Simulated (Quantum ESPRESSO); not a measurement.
# Electron bands of CdI₂

A single layer of CdI₂ with a hexagonal cell, 3.4 Å from its lowest to its highest nuclei; a = 4.335 Å in the plane. The bands below were taken from a PBE calculation by Quantum ESPRESSO (a plane-wave cutoff of 1279 eV). Dots are the computed points. Zero is the top of the valence band.

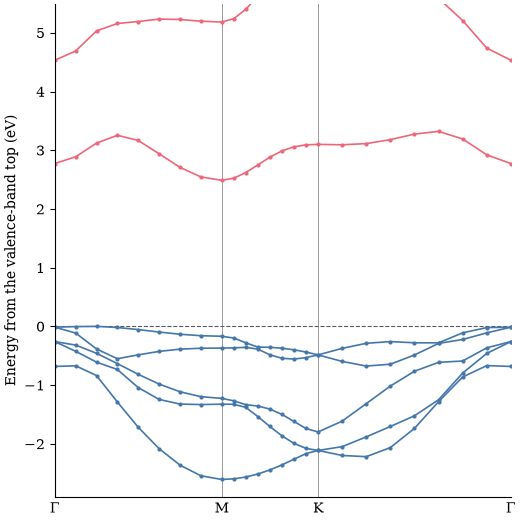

## Exercises

1. Where on the path does the valence band peak?
2. Where is the bottom of the conduction band?
3. Is the gap on this path direct, and how large is it?

## Answers

1. Between Γ and M (about 25 % of the way from Γ).
2. At M.
3. Indirect, 2.49 eV; the smallest vertical gap is 2.66 eV.

PBE as a rule gives too small a gap, so the measured one is probably larger. Spin–orbit coupling is left out.

Measured cost of this study's runs, whether or not they are used above (Quantum ESPRESSO's pw.x, PBE, CdI2, 3 atoms, cutoff 94 Ry), all on 8 MPI ranks of Arm Neoverse V2, shared host:

| run | k-mesh | wall time |
| --- | --- | --- |
| SCF | 9×9×1 | 59 s |
| bands at fixed density | – | 25 s |

Each time is that of one step. Some steps read the files of earlier runs, which need not all be listed here.

[This study's Quantum ESPRESSO runs used version 7.5.]
